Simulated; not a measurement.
# Layer-resolved density of states of 1T-SiTe₂ bilayer

The density of states of 1T-SiTe₂ bilayer, projected onto the atoms of each layer (PBE-D4, 18 × 18 k-points in the plane). Symbols along the top name the layers, the dashed line is the Fermi level. The brightest or darkest 1 % of values share one colour.

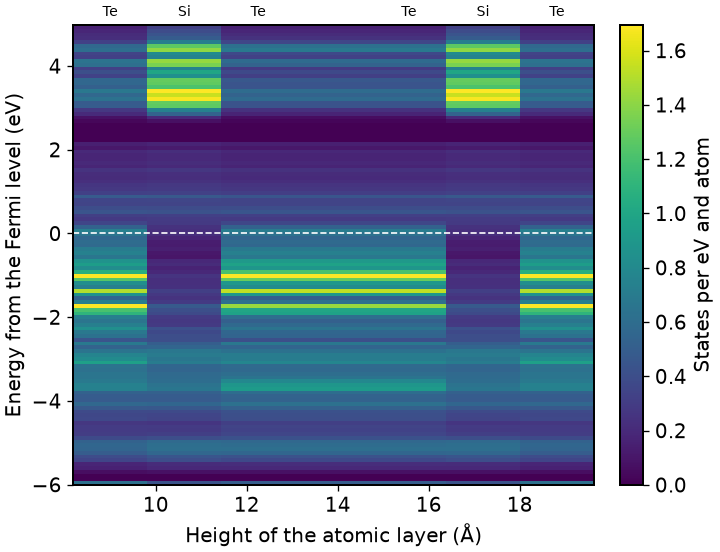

Within 1 eV of the Fermi level the Te layers at 9.0, 12.3, 15.6 and 18.8 Å have the most states, 0.58 per eV and atom, and the Si layers at 10.6 and 17.2 Å the fewest, 0.25. Spin–orbit coupling is left out. Whether such a sheet can be made isn't tested here.

Values given without a source come from calculations.

Cost of the run (SCF, bands and DOS, PBE-D4, SiTe2, 6 atoms, k-mesh 18×18×1, cutoff 420 eV): 37 s of wall time on 4 threads of Intel Xeon Platinum 8259CL at 2.50GHz (Skylake/Cascade Lake), shared host.
